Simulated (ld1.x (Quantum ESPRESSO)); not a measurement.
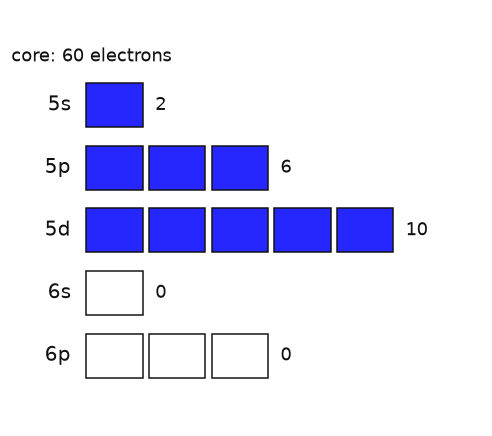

The valence shells of the reference configuration: a box for each of the 2l + 1 orbitals, shaded by the share of the shell that is filled, with the electron count at the right. The shells are those of the unaltered input.

**Run report: Au, pseudopotential generation**

- system: gold (Au, Z = 79), core [Kr] 4d10 4f14, reference valence 5s2 5p6 5d10 6s0 6p0 (an ion of charge +1), valence charge 19. (This line and the method describe the unaltered input from which the odd one was made.)
- method: ultrasoft potential, PBE, fully relativistic, made with ld1.x (Quantum ESPRESSO) 7.5

Input:
```
 &input
   title='Au', zed=79., rel=2, dft='PBE', iswitch=3, latt=1,
   config='[Xe] 4f14 5d10 5f-2 6s0 6p0', rel_dist='average',
   nld=7, rlderiv=1.80, eminld=-11.0, emaxld=5.0, deld=0.04
 /
 &inputp
   pseudotype=3, tm=.true., lloc=-1, rcloc=1.50,
   nlcc=.true., new_core_ps=.true., rcore=0.80,
   file_pseudopw='Au.UPF', file_wfcaegen='ae.wfc', file_wfcncgen='nc.wfc', file_beta='beta', file_chi='chi', file_wfcusgen='us.wfc'
 /
8
5S  1  0   2.00   0.00  1.35  1.45  0.0
6S  2  0   0.00   0.00  1.35  1.45  0.0
5P  2  1   6.00   0.00  1.40  1.50  0.0
6P  3  1   0.00   0.00  1.40  1.50  0.0
5D  3  2  10.00   0.00  1.35  1.60  0.0
5D  3  2   0.00  -0.60  1.35  1.60  0.0
5F  4  3  -2.00   0.50  1.45  1.65  0.0
5F  4  3  -2.00   2.30  1.45  1.65  0.0
 &test
   configts(1)='5s2 5p6 5d10 6s0 6p0'
 /
```

Hardware: 1 CPU thread, shared host.

Command:
```bash
ld1.x < Au.in > Au.out
```

Log:
```
     Program LD1 v.7.5
     --------------------------- All-electron run ----------------------------

     Au
     dirac relativistic calculation

     atomic number is 79.00
     dft =PBE   lsd =0 sic =0 latt =1  beta=0.20 tr2=1.0E-14
     Exchange-correlation= PBE
                           (   1   4   3   4   0   0   0)
     mesh =1279 r(mesh) = 100.03820 a.u. xmin = -7.00 dx = 0.01250
     1 Ry =  13.60569312 eV, c = 137.03599908

     n l j   nl                  e(Ry)          e(Ha)          e(eV)
     Spin orbit split results
     1 0 0.5 1S 1( 2.00)     -5928.8824     -2964.4412    -80666.5546
     2 0 0.5 2S 1( 2.00)     -1045.8180      -522.9090    -14229.0793
     2 1 0.5 2P 1( 2.00)     -1002.7392      -501.3696    -13642.9616
     2 1 1.5 2P 1( 4.00)      -867.8016      -433.9008    -11807.0424
     3 0 0.5 3S 1( 2.00)      -247.3692      -123.6846     -3365.6296
     3 1 0.5 3P 1( 2.00)      -228.0380      -114.0190     -3102.6144
     3 1 1.5 3P 1( 4.00)      -198.2605       -99.1303     -2697.4718
     4 0 0.5 4S 1( 2.00)       -54.2610       -27.1305      -738.2591
     4 1 0.5 4P 1( 2.00)       -46.0214       -23.0107      -626.1528
     4 1 1.5 4P 1( 4.00)       -38.8808       -19.4404      -529.0001
     3 2 1.5 3D 1( 4.00)      -166.2390       -83.1195     -2261.7973
     3 2 2.5 3D 1( 6.00)      -159.8407       -79.9203     -2174.7435
     5 0 0.5 5S 1( 2.00)        -8.6721        -4.3361      -117.9900
     5 1 0.5 5P 1( 2.00)        -6.0042        -3.0021       -81.6916
     5 1 1.5 5P 1( 4.00)        -4.7923        -2.3961       -65.2023
     4 2 1.5 4D 1( 4.00)       -25.4199       -12.7099      -345.8550
     4 2 2.5 4D 1( 6.00)       -24.0903       -12.0452      -327.7654
     4 3 2.5 4F 1( 6.00)        -6.8315        -3.4157       -92.9472
     4 3 3.5 4F 1( 8.00)        -6.5513        -3.2757       -89.1355
     5 2 1.5 5D 1( 4.00)        -1.2888        -0.6444       -17.5354
     5 2 2.5 5D 1( 6.00)        -1.1749        -0.5875       -15.9854
     6 0 0.5 6S 1( 0.00)        -1.1149        -0.5575       -15.1693
     6 1 0.5 6P 1( 0.00)        -0.7457        -0.3729       -10.1459
     6 1 1.5 6P 1( 0.00)        -0.6908        -0.3454        -9.3990
     Averaged results
     1 0     1S 1( 2.00)     -5928.8824     -2964.4412    -80666.5546
     2 0     2S 1( 2.00)     -1045.8180      -522.9090    -14229.0793
     2 1     2P 1( 6.00)      -912.7808      -456.3904    -12419.0155
     3 0     3S 1( 2.00)      -247.3692      -123.6846     -3365.6296
     3 1     3P 1( 6.00)      -208.1863      -104.0932     -2832.5193
     4 0     4S 1( 2.00)       -54.2610       -27.1305      -738.2591
     4 1     4P 1( 6.00)       -41.2610       -20.6305      -561.3843
     3 2     3D 1(10.00)      -162.4000       -81.2000     -2209.5650
     5 0     5S 1( 2.00)        -8.6721        -4.3361      -117.9900
     5 1     5P 1( 6.00)        -5.1963        -2.5981       -70.6987
     4 2     4D 1(10.00)       -24.6221       -12.3111      -335.0013
     4 3     4F 1(14.00)        -6.6714        -3.3357       -90.7691
     5 2     5D 1(10.00)        -1.2205        -0.6102       -16.6054
     6 0     6S 1( 0.00)        -1.1149        -0.5575       -15.1693
     6 1     6P 1( 0.00)        -0.7091        -0.3546        -9.6480

     final scf error:  9.4E-15 reached in  33 iterations

     Etot =  -38095.686115 Ry,  -19047.843058 Ha, -518318.214591 eV

     Ekin =   43783.052302 Ry,   21891.526151 Ha,  595698.773614 eV
     Encl =  -95919.050656 Ry,  -47959.525328 Ha,-1305045.167875 eV
     Eh   =   14770.753419 Ry,    7385.376710 Ha,  200966.338215 eV
     Exc  =    -730.441180 Ry,    -365.220590 Ha,   -9938.158543 eV

     normalization and overlap integrals

     s(1S/1S) =  1.000000  <r> =   0.0169  <r2> =    0.0004  r(max) =   0.0104
     s(2S/2S) =  1.000000  <r> =   0.0704  <r2> =    0.0059  r(max) =   0.0604
     s(2P/2P) =  1.000000  <r> =   0.0580  <r2> =    0.0042  r(max) =   0.0447
     s(2P/2P) =  1.000000  <r> =   0.0665  <r2> =    0.0054  r(max) =   0.0520
     s(3S/3S) =  1.000000  <r> =   0.1833  <r2> =    0.0386  r(max) =   0.1704
     s(3P/3P) =  1.000000  <r> =   0.1736  <r2> =    0.0352  r(max) =   0.1581
     s(3P/3P) =  1.000000  <r> =   0.1893  <r2> =    0.0416  r(max) =   0.1726
     s(4S/4S) =  1.000000  <r> =   0.4069  <r2> =    0.1870  r(max) =   0.3841
     s(4P/4P) =  1.000000  <r> =   0.4094  <r2> =    0.1909  r(max) =   0.3793
     s(4P/4P) =  1.000000  <r> =   0.4434  <r2> =    0.2236  r(max) =   0.4140
     s(3D/3D) =  1.000000  <r> =   0.1648  <r2> =    0.0319  r(max) =   0.1361
     s(3D/3D) =  1.000000  <r> =   0.1696  <r2> =    0.0336  r(max) =   0.1395
     s(5S/5S) =  1.000000  <r> =   0.9278  <r2> =    0.9663  r(max) =   0.8441
     s(5P/5P) =  1.000000  <r> =   1.0036  <r2> =    1.1392  r(max) =   0.8986
     s(5P/5P) =  1.000000  <r> =   1.1027  <r2> =    1.3774  r(max) =   0.9807
     s(4D/4D) =  1.000000  <r> =   0.4519  <r2> =    0.2362  r(max) =   0.4038
     s(4D/4D) =  1.000000  <r> =   0.4631  <r2> =    0.2478  r(max) =   0.4140
     s(4F/4F) =  1.000000  <r> =   0.4952  <r2> =    0.2973  r(max) =   0.3746
     s(4F/4F) =  1.000000  <r> =   0.5022  <r2> =    0.3059  r(max) =   0.3793
     s(5D/5D) =  1.000000  <r> =   1.5575  <r2> =    2.9196  r(max) =   1.1979
     s(5D/5D) =  1.000000  <r> =   1.6392  <r2> =    3.2566  r(max) =   1.2282
     s(6S/6S) =  1.000000  <r> =   2.8045  <r2> =    8.9755  r(max) =   2.3234
     s(6P/6P) =  1.000000  <r> =   3.6655  <r2> =   15.3388  r(max) =   3.0974
     s(6P/6P) =  1.000000  <r> =   4.0104  <r2> =   18.2232  r(max) =   3.4231

     ------------------------ End of All-electron run ------------------------

     --------------------- Generating US pseudopotential ---------------------

      Generating local potential from pseudized AE potential:
      Matching radius rcloc =   1.5000

      Local pseudo, rcloc= 1.500 Estimated cut-off energy=    11.04 Ry

      Computing core charge for nlcc:

       r > 0.80 : true rho core
      Core charge pseudized with two Bessel functions
      Integrated core pseudo-charge :  25.76

     Fully relativistic calculation: |psi|^2

     Wfc 5S LC norm =  0.99941467 SC norm =  0.00058503 missing  0.00000030

     Wfc 6S LC norm =  0.99993938 SC norm =  0.00005659 missing  0.00000403

     Wfc 5P LC norm =  0.99950009 SC norm =  0.00049961 missing  0.00000030

     Wfc 5P LC norm =  0.99957943 SC norm =  0.00041876 missing  0.00000181

     Wfc 6P LC norm =  0.99996930 SC norm =  0.00002879 missing  0.00000191

     Wfc 6P LC norm =  0.99997527 SC norm =  0.00002000 missing  0.00000473

     Wfc 5D LC norm =  0.99977859 SC norm =  0.00022135 missing  0.00000006

     Wfc 5D LC norm =  0.99979785 SC norm =  0.00019175 missing  0.00001041

      Wfc   5S  rcut= 1.357  Using Troullier-Martins method
      Wfc-us  5S rcutus= 1.463  Estimated cut-off energy=    25.89 Ry

      Wfc   6S  rcut= 1.357  Using Troullier-Martins method
      Wfc-us  6S rcutus= 1.463  Estimated cut-off energy=    51.64 Ry
      l=   0 integral=    0.000004853 r(ikk)     1.657900674

 %%%%%%%%%%%%%%%%%%%%%%%%%%%%%%%%%%%%%%%%%%%%%%%%%%%%%%%%%%%%%%%%%%%%%%%%%%%%%%
     Error in routine compute_chi (1):
     chi too large beyond r_c
 %%%%%%%%%%%%%%%%%%%%%%%%%%%%%%%%%%%%%%%%%%%%%%%%%%%%%%%%%%%%%%%%%%%%%%%%%%%%%%

     stopping ...
```

Outcome:

- outcome: ended with an error

What went wrong:

The input is odd on purpose: Latter correction switched on. The generator stopped with the message “compute_chi: chi too large beyond r_c”. In words: the function χ = (ε − T − V_loc)φ does not vanish beyond the cutoff radius.

Run time: the calculation behind this lasted 0.28 s of wall time on one thread (processor not recorded).
